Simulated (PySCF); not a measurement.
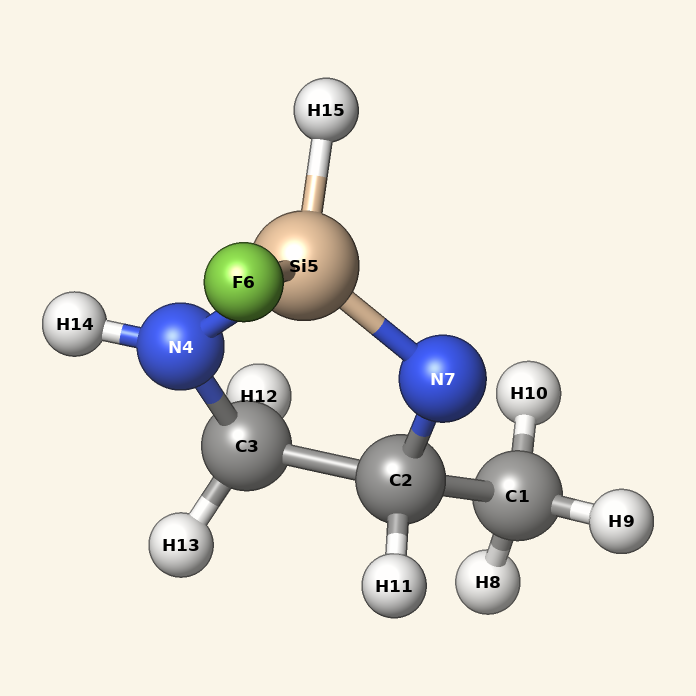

The species is neutral and a spin doublet. The geometry was computed by an optimisation with GFN2-xTB. No frequency run is at hand to confirm it as a minimum. Method: UKS B3LYP, pcH-1 on C F H N Si, non-relativistic (PySCF 2.14.0). Fermi-contact and spin-dipolar terms alone, no spin-orbit part.

**Which nucleus has the largest dipolar (anisotropic) hyperfine coupling?**

14N at N7: principal values −36.6, −36.3, 73.0 MHz.

List the isotropic and dipolar parts for the nuclei with the largest dipolar parts, one of each equivalent set.

```tsv
atom	isotope	a_iso (MHz)	dipolar part (MHz)
N7	14N	26.5	−36.6, −36.3, 73.0
F6	19F	−2.3	−16.2, −12.8, 29.0
H11	1H	219.3	−7.2, −3.2, 10.3
H14	1H	−6.8	−6.6, −2.4, 9.0
C1	13C	46.1	−4.6, −4.2, 8.8
N4	14N	3.6	−4.6, −3.9, 8.5
H10	1H	−2.7	−4.6, −2.3, 6.9
H9	1H	−2.8	−4.0, −2.8, 6.8
```

The geometry is semi-empirical. Around Si such bond lengths and angles can be off by a tenth of an ångström or more and by several degrees, and values that hang on the shape move with them.

Run time: the PySCF run behind this (15 atoms in its input) took 71 s of wall time on one thread of Arm Neoverse V2, with a peak memory of 0.97 GiB. The host was shared with other jobs.
